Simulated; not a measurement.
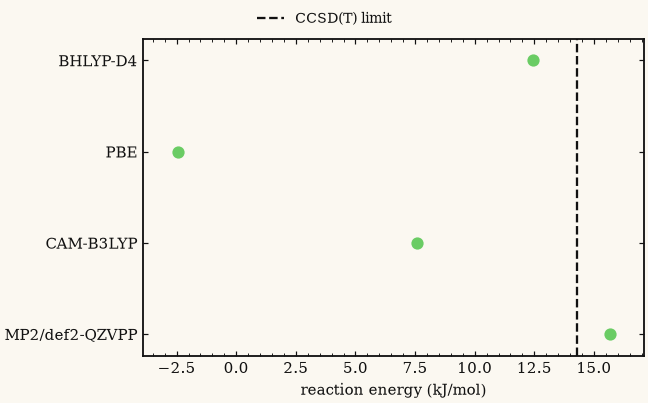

Electronic reaction energy of C₂H₅F₂In (C[CH2][In]([F])[F]) + CH₄O (CO) → CH₃F₂InO (O[CH2][In]([F])[F]) + C₂H₆ (CC) (SMILES in brackets) at several levels (functionals in def2-TZVPP unless a basis is named), isolated molecules at PBE0-D4 triple-zeta geometries, minima by their frequencies, no zero-point or thermal terms. The line is frozen-core CCSD(T) at the basis limit (MP2 extrapolated from triple and quadruple zeta, plus CCSD(T) less MP2 in a smaller set). No dispersion term is added to PBE and CAM-B3LYP. The distance of MP2/def2-QZVPP to the limit includes basis error. Core potentials past Kr.

### Which level comes closest to the line (CCSD(T) limit), and which misses most?

Closest MP2/def2-QZVPP (15.7 kJ/mol), against 14.3 kJ/mol; farthest PBE (−2.5 kJ/mol).

### What range do the values span, the line included?

From −2.5 kJ/mol (PBE) to 15.7 kJ/mol (MP2/def2-QZVPP).

Known limits of this run: outer-core shells are correlated without core-valence functions, which makes the correlated values less sure; spin-orbit coupling is left out, and with In it can shift these values; one conformer of each flexible molecule.
